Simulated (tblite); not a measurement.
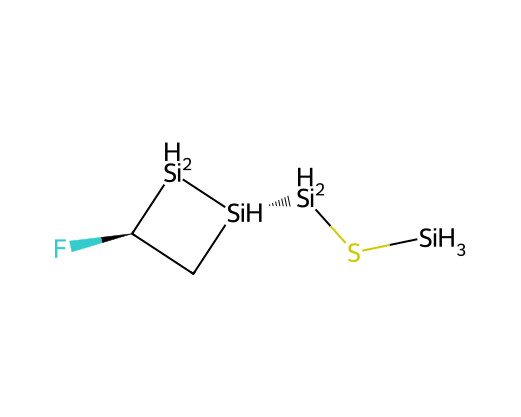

Simulated data, not a measurement (program: tblite).

A structural formula.

Question: Write the SMILES.

Answer: F[C@@H]1C[Si@@H]([SiH2]S[SiH3])[SiH2]1

Question: What is the molecular formula?

Answer: C2H11FSSi4.

Question: An optimisation with GFN2-xTB gave a structure of which point group?

Answer: C1.

Time and hardware: the GFN2-xTB harmonic vibrations run behind this (19 atoms in its input) took 1.1 s of wall time on one thread of Arm Neoverse V2, with a peak memory of 0.18 GiB. The host was shared with other jobs.
